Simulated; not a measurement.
# SrGe2Mo2: what a guessed cell relaxes into

Where does this trial cell of SrGe2Mo2 go when cell and atoms are let free?

Program: an electronic-structure code. Level of theory: DFT PBE, scalar-relativistic, plane waves, PAW. These are calculated values, not measurements.

**1. Starting point**

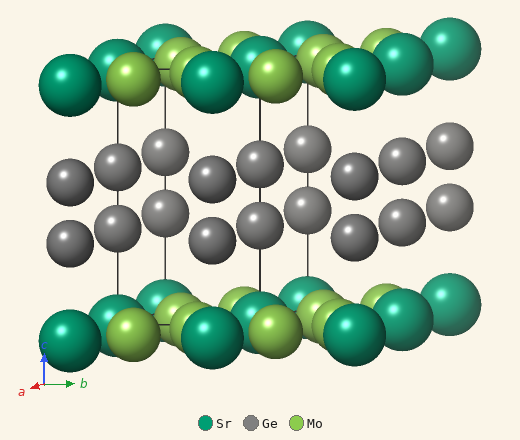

Start, viewed slightly off an axis; strontium teal, germanium grey, molybdenum green. 2×2×1 cells are drawn. Atoms on the faces are drawn again on the opposite ones.

As a file:

```xyz
5
Lattice="4.3028 0.0000 0.0000 -2.1514 3.7263 0.0000 0.0000 0.0000 7.6422" Properties=species:S:1:pos:R:3 pbc="T T T"
Sr    0.0000    0.0000    0.0000
Ge    0.0000    0.0000    4.7366
Ge    0.0000    0.0000    2.9056
Mo    0.0000    2.4842    0.0000
Mo    2.1514    1.2421    0.0000
```

The cell is invented: random cell by space group and Wyckoff sites (P6/mmm, No. 191). Its size is a rough estimate.

**2. The guess as it stands, on a coarse mesh**

The input, input.yaml:

```yaml
crystal:
  lattice:
    - [4.30280086, 0.0, 0.0]
    - [-2.15140043, 3.72633485, 0.0]
    - [0.0, 0.0, 7.64220774]
  atoms:
    - { symbol: Sr, position: [0.0, 0.0, 0.0] }
    - { symbol: Ge, position: [0.0, 0.0, 0.61979286] }
    - { symbol: Ge, position: [0.0, 0.0, 0.38020714] }
    - { symbol: Mo, position: [0.33333333, 0.66666667, 0.0] }
    - { symbol: Mo, position: [0.66666667, 0.33333333, 0.0] }
basis:
  ecutwfc: 420
kpoints:
  mp_grid: { grid: [6, 6, 2] }
hamiltonian:
  xc: pbe
scf:
  occupations: { method: gaussian, width: 0.1 }
  lower_state_search: "off"
output:
  forces: true
  stress: true
  eigenvalues: true
```

Run with:

```bash
> dft run input.yaml --threads 1 --pin off --max-ram 2560MiB --backend cpu --events-out ev --progress --plain --runs-dir out
```

Log, cut to the lines that bear on the results:

```text
Warning: RAYON_NUM_THREADS=1 ignored (pool sized by the plan → 1); use --threads N
[...]
Pseudopotentials: kind: paw
Pseudopotential: Sr, paw, valence charge 10, recommended cutoff 420 eV (normal), Sr.paw
Pseudopotential: Ge, paw, valence charge 14, recommended cutoff 420 eV (normal), Ge.paw
Pseudopotential: Mo, paw, valence charge 14, recommended cutoff 420 eV (normal), Mo.paw
Functional definition: PBE
[...]
Crystal: 5 atoms, lattice volume = 122.533 Å³
Basis set: ecut = 420 eV, 2383 PW (Γ), exchange–correlation on 60×60×108 points (8 copies of the dense FFT grid, shifted against one another)
Bands: 40, of which v1, the nominal top of the filled ones, is band 33 counted from 1 (32 counted from 0)
[...]
SCF converged after 9 iterations
Free energy (F): -22031.532132 eV
[...]
E sigma→0 (E₀):  -22031.519618 eV
Entropy (-TS):   -0.025028 eV (-5.006 meV/atom)
Fermi energy:    9.592533 eV
[...]
--- Forces (eV/Å), atoms counted from 1 ---
  atom   1  Sr     0.00000000     0.00000000     0.00000000
  atom   2  Ge     0.00000000     0.00000000    14.34254403
  atom   3  Ge     0.00000000     0.00000000   -14.34254403
  atom   4  Mo     0.00000000     0.00000000     0.00000000
  atom   5  Mo     0.00000000    -0.00000000     0.00000000
[...]
--- Stress (GPa, compression-positive) ---
       25.155869       0.000000       0.000000
        0.000000      25.155869       0.000000
        0.000000       0.000000      34.016815
  P = ⅓ Tr σ = 28.1095 GPa (281.095 kbar)
--- Band table (eV; the first three rows and the last of 14) ---
[...]
```

Wall time 2.4 s (1 thread of Intel Xeon 6975P-C (Granite Rapids), shared host); peak memory 0.47 GiB.

The probe gives pressure 28.1 GPa, largest force 14.34 eV/Å, gap on this mesh none (metal). A cheap, loose relaxation comes first.

(Continued in part 2 of 3.)
